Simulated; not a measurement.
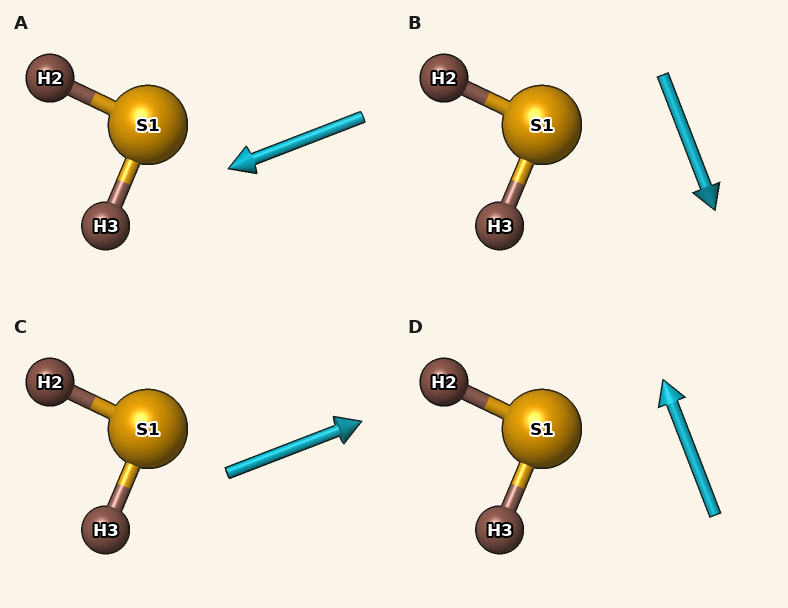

The same molecule four times, each with an arrow. The geometry was computed by an optimisation with PBE0-D4/def2-TZVP. Properties computed with RKS PBE0-D4/def2-TZVP.

**Which arrow points along the dipole moment, from the negative to the positive end?**

A. The dipole moment is 1.16 D; it points from the side of S1 to the side of H2, H3 (the outermost atoms at the two ends).

Timing: the PBE0-D4/def2-TZVP relaxation behind this (3 atoms in its input) took 0.6 s (wall time) on 4 threads of Arm Neoverse V1. The host was shared, and the program was a development build.
